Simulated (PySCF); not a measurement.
# What a change does: excited-state calculation on C$_{4}$H$_{5}$BO

System: C$_{4}$H$_{5}$BO.
Method of run 1: TDDFT PBE0/6-31G*, vertical, gas phase, core orbitals frozen in the response (PySCF 2.14.0).

The geometry comes from this level: PBE0-D3(BJ)/def2-SVP. Text and figures count atoms from 1; the logs count them from 0 in places.

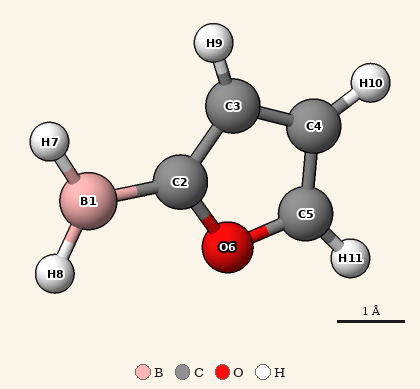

The structure (ball-and-stick view, seen at a tilt; atoms are numbered from 1 in the order of the input). Bond lengths as drawn: B–C 1.51 Å, B–H 1.21 Å, C–C 1.37 to 1.41 Å, C–H 1.09 Å and C–O 1.33 to 1.38 Å.

**Input file, run 1**
```
{"job": {"kind": "uv", "xc": "PBE0", "basis": "6-31G*"}, "charge": 0, "multiplicity": 1}
B      2.049910     0.109037    -0.539668
C      0.586904     0.067915    -0.153014
C     -0.322254    -0.976198    -0.070485
C     -1.558375    -0.438881     0.352815
C     -1.328280     0.907332     0.503934
O     -0.074720     1.219778     0.209142
H      2.586238    -0.927128    -0.851857
H      2.663270     1.147994    -0.535741
H     -0.095081    -2.016459    -0.297437
H     -2.497107    -0.959987     0.526669
H     -1.974470     1.727539     0.812449
```

The first line tells a small driver script what to run in PySCF; the rest is the geometry in Å.

Command:
```bash
OMP_NUM_THREADS=1 python <driver script> task.json out
```

Hardware: 1 CPU thread, shared host.

**Output (run 1)**
```
coarse grid: 9616 points
cycle   1  E = -255.1721663120  dE =  9.705e-01  |g| = 4.083e-01  |ddm| = 3.293e+00
cycle   2  E = -255.1444057972  dE =  2.776e-02  |g| = 5.744e-01  |ddm| = 8.049e-01
cycle   3  E = -255.2117184728  dE = -6.731e-02  |g| = 1.055e-01  |ddm| = 4.986e-01
cycle   4  E = -255.2138980583  dE = -2.180e-03  |g| = 4.083e-02  |ddm| = 1.134e-01
cycle   5  E = -255.2142913705  dE = -3.933e-04  |g| = 1.290e-02  |ddm| = 4.966e-02
cycle   6  E = -255.2143362596  dE = -4.489e-05  |g| = 3.282e-03  |ddm| = 1.478e-02
cycle   7  E = -255.2143384415  dE = -2.182e-06  |g| = 1.431e-03  |ddm| = 3.946e-03
final grid: 94112 points
cycle   8  E = -255.1640195382  dE = -1.141e-05  |g| = 8.739e-03  |ddm| = 2.135e-02
cycle   9  E = -255.1639911249  dE =  2.841e-05  |g| = 1.462e-02  |ddm| = 1.715e-02
cycle  10  E = -255.1640360643  dE = -4.494e-05  |g| = 1.843e-03  |ddm| = 1.146e-02
cycle  11  E = -255.1640369472  dE = -8.829e-07  |g| = 2.574e-04  |ddm| = 2.023e-03
cycle  12  E = -255.1640369631  dE = -1.592e-08  |g| = 7.222e-05  |ddm| = 2.680e-04
cycle  13  E = -255.1640369642  dE = -1.154e-09  |g| = 2.854e-05  |ddm| = 8.512e-05
cycle  14  E = -255.1640369644  dE = -1.961e-10  |g| = 7.705e-06  |ddm| = 3.089e-05
converged SCF energy = -255.1640369644

Static polarisability (au): isotropic 55.697, principal 23.614 55.711 87.765

Singlet excitations
state   eV       nm        f      main configurations
  1   5.0082    247.6   0.35445   H->L 0.96
  2   5.7586    215.3   0.04405   H-1->L 0.93
  3   5.7888    214.2   0.00006   H-2->L 0.99
  4   6.3621    194.9   0.00205   H-3->L 0.99
  5   7.4715    165.9   0.09162   H->L+1 0.88
  6   7.5238    164.8   0.00420   H-4->L 0.97
  7   8.3366    148.7   0.06763   H-1->L+1 0.53, H->L+2 0.41
  8   8.3838    147.9   0.00107   H-5->L 0.98
  9   8.7003    142.5   0.00006   H->L+3 0.95
 10   8.9296    138.8   0.00525   H-6->L 0.81, H-2->L+1 0.11

Triplet excitations (Tamm-Dancoff, eV): 3.0890 4.5538 5.2402 5.5720
```

The input of run 2 differs as follows (lines with − go, lines with + come):
```diff
-"basis": "6-31G*"
+"basis": "def2-SVP"
```

What does this change do to the results?

The total energy of run 2 is 114.2 kcal/mol higher, which measures the change of settings and not a stability. The HOMO goes from −6.99 to −7.23 eV. The LUMO goes from −1.60 to −1.86 eV. The dipole moment goes from 2.48 to 2.40 D. The lowest excitation goes from 5.01 to 4.96 eV. The strongest computed line goes from 5.01 to 4.96 eV (the strongest in each run, whichever transition that is). The number of SCF iterations is the same. The basis functions go from 94 to 109.

**Output (run 2)**
```
coarse grid: 9616 points
cycle   1  E = -254.8990198608  dE =  9.230e-01  |g| = 3.938e-01  |ddm| = 3.691e+00
cycle   2  E = -254.8706761068  dE =  2.834e-02  |g| = 5.645e-01  |ddm| = 8.554e-01
cycle   3  E = -254.9358411139  dE = -6.517e-02  |g| = 9.648e-02  |ddm| = 4.981e-01
cycle   4  E = -254.9375684352  dE = -1.727e-03  |g| = 4.168e-02  |ddm| = 1.113e-01
cycle   5  E = -254.9379835574  dE = -4.151e-04  |g| = 1.248e-02  |ddm| = 5.190e-02
cycle   6  E = -254.9380255520  dE = -4.199e-05  |g| = 3.321e-03  |ddm| = 1.580e-02
cycle   7  E = -254.9380277742  dE = -2.222e-06  |g| = 1.366e-03  |ddm| = 4.062e-03
final grid: 94112 points
cycle   8  E = -254.9820072159  dE = -1.400e-05  |g| = 8.943e-03  |ddm| = 2.572e-02
cycle   9  E = -254.9819750612  dE =  3.215e-05  |g| = 1.538e-02  |ddm| = 1.782e-02
cycle  10  E = -254.9820238630  dE = -4.880e-05  |g| = 1.675e-03  |ddm| = 1.220e-02
cycle  11  E = -254.9820246112  dE = -7.481e-07  |g| = 2.287e-04  |ddm| = 1.917e-03
cycle  12  E = -254.9820246232  dE = -1.207e-08  |g| = 7.458e-05  |ddm| = 2.718e-04
cycle  13  E = -254.9820246245  dE = -1.265e-09  |g| = 2.699e-05  |ddm| = 9.185e-05
cycle  14  E = -254.9820246247  dE = -1.837e-10  |g| = 6.598e-06  |ddm| = 3.160e-05
converged SCF energy = -254.9820246247

Static polarisability (au): isotropic 58.666, principal 29.464 57.045 89.489

Singlet excitations
state   eV       nm        f      main configurations
  1   4.9576    250.1   0.36199   H->L 0.97
  2   5.6525    219.3   0.00010   H-2->L 0.99
  3   5.7347    216.2   0.04090   H-1->L 0.93
  4   6.2806    197.4   0.00327   H-3->L 0.99
  5   7.3942    167.7   0.09680   H->L+1 0.89
  6   7.4523    166.4   0.00425   H-4->L 0.97
  7   8.1937    151.3   0.01498   H->L+3 0.68, H->L+2 0.14, H-1->L+1 0.14
  8   8.1967    151.3   0.03699   H-1->L+1 0.34, H->L+2 0.33, H->L+3 0.29
  9   8.2924    149.5   0.00119   H-5->L 0.96
 10   8.7865    141.1   0.00509   H-6->L 0.69, H-2->L+1 0.24

Triplet excitations (Tamm-Dancoff, eV): 3.1100 4.5543 5.0826 5.5375
```

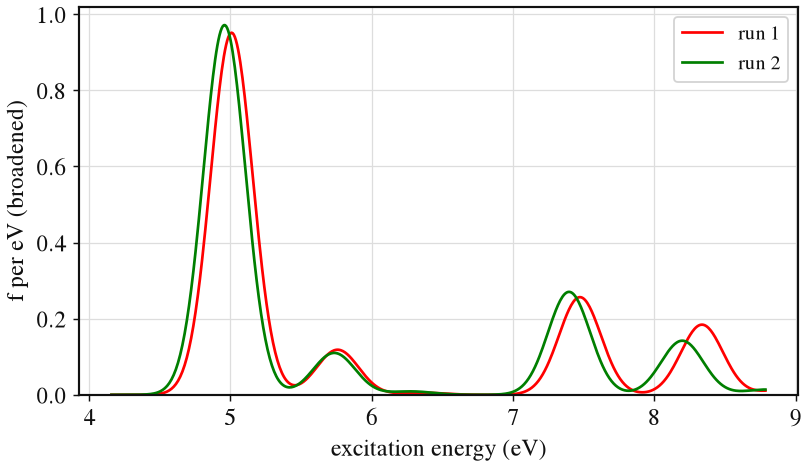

Absorption of the two runs from their computed states, each broadened by a Gaussian of 0.35 eV full width; the range ends where the shorter list of states ends.

**The two runs side by side**

```tsv
quantity	run 1	run 2
outcome	converged	converged
total energy (hartree)	−255.164037	−254.982025
HOMO (eV)	−6.99	−7.23
LUMO (eV)	−1.60	−1.86
dipole moment (D)	2.48	2.40
lowest excitation (eV)	5.01	4.96
SCF iterations	14	14
strongest computed line (eV)	5.01	4.96
basis functions	94	109
wall time (shared host)	9.2 s	11 s
```

Hardware used for the timed runs behind this: one thread of Arm Neoverse V1. The machines were shared with other jobs.
